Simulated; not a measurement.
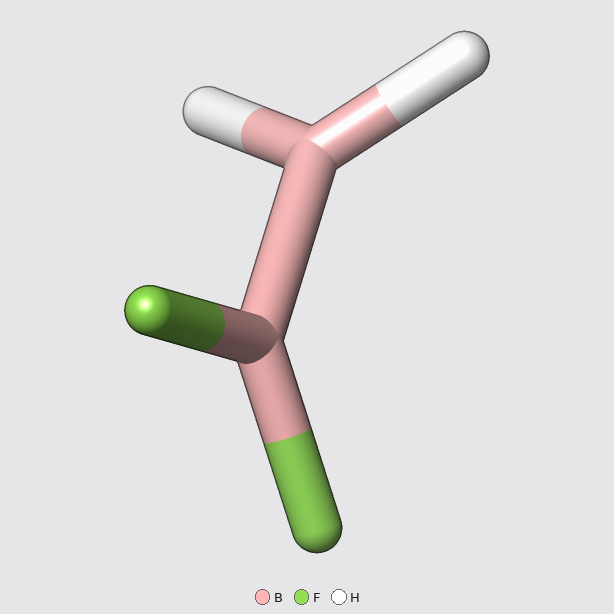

The picture shows a molecular structure as a stick model. Every bond is drawn as one stick, whatever its order.

Description:

It has 6 atoms: 2 boron, 2 fluorine and 2 hydrogen (B₂F₂H₂). This geometry has C2v symmetry. Coordination: 2 B trigonal planar.

The parts below concern this one geometry. Atoms keep their numbers from picture to picture. The geometry was computed by an optimisation with PBE0-D4/def2-TZVP. No frequency run is at hand to confirm it as a minimum.

Geometry

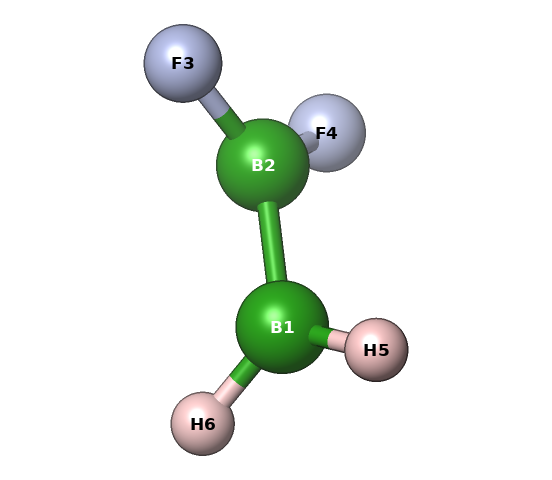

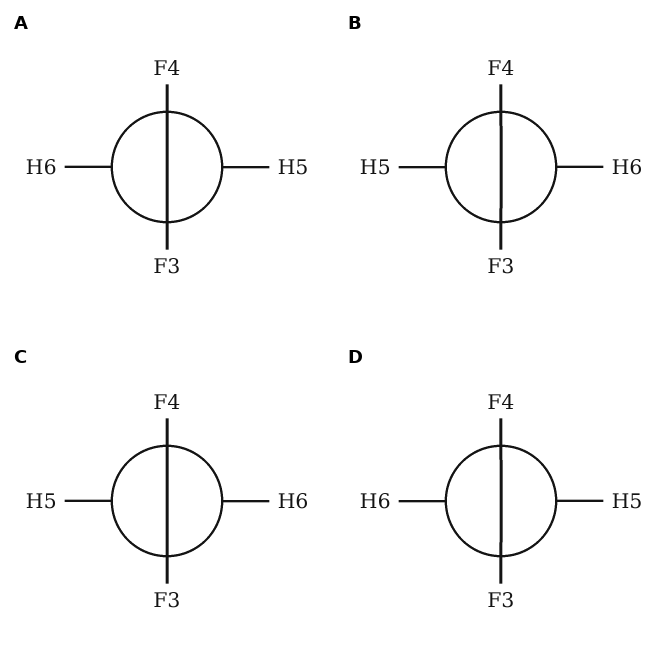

Depth is shown by fading: the farther an atom, the more it takes the colour of the background. Bonds that would overlap in a projection are set slightly apart. No frequency run is at hand to confirm it as a minimum.

Question: Which Newman projection shows the view along B2–B1, with B2 in front?

Answer: D. The torsion angle F3–B2–B1–H5 is −90°, about perpendicular.

Electronic properties

No frequency run is at hand to confirm it as a minimum. Properties computed with RKS PBE0-D4/def2-TZVPP.

Question: Give the HOMO–LUMO gap at this level.

Answer: 6.91 eV.

Question: Estimate the HOMO energy (Kohn–Sham orbital).

Answer: −9.35 eV.

Dipole moment

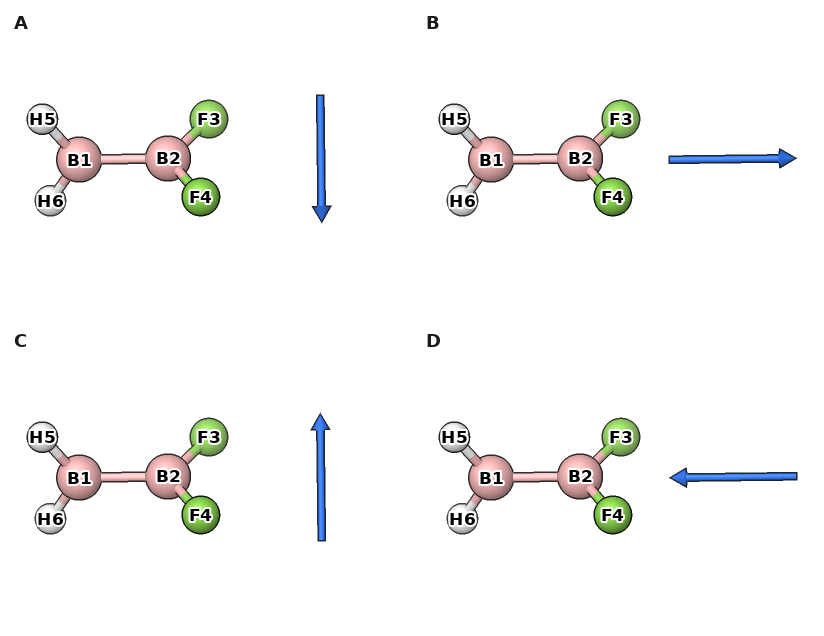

The same molecule four times, each with an arrow. No frequency run is at hand to confirm it as a minimum. Method: RKS PBE0-D4/def2-TZVP.

Question: Which arrow points along the dipole moment, from the negative to the positive end?

Answer: D. The dipole moment is 1.23 D; it points from the side of F3, F4 to the side of H5, H6 (the outermost atoms at the two ends).

Charges

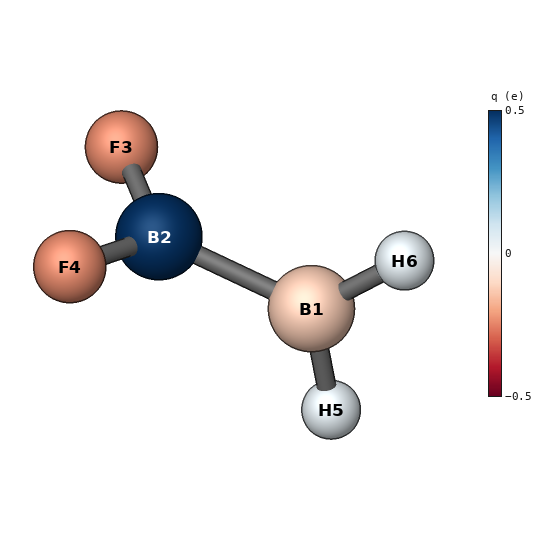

Atoms are coloured by their Mulliken charges. No frequency run is at hand to confirm it as a minimum. Level of theory: RKS PBE0-D4/def2-TZVP.

Question: Which atom carries the highest charge (most positive or least negative)?

Answer: B2 (0.49 e).

Question: And the lowest?

Answer: F3, F4 (−0.23 e).

List the Mulliken charges.

```json
{"atom": "B1", "value (e)": "−0.12"}
{"atom": "B2", "value (e)": "0.49"}
{"atom": "F3", "value (e)": "−0.23"}
{"atom": "F4", "value (e)": "−0.23"}
{"atom": "H5", "value (e)": "0.04"}
{"atom": "H6", "value (e)": "0.04"}
```

Mulliken values depend strongly on the basis set and can even reverse the polarity of a bond.

Wall time of the runs with 6 atoms in the input: PBE0-D4/def2-TZVPP, 1.4 s; PBE0-D4/def2-TZVP, 12 s. They ran on 2 threads of Arm Neoverse V2. Launch command: `dft run in.yaml --threads 2 --pin off --events-out ev --progress --plain --max-ram 4352MiB`. Each time covers all that its run computed. The hosts were shared with other jobs. The program was a development build.
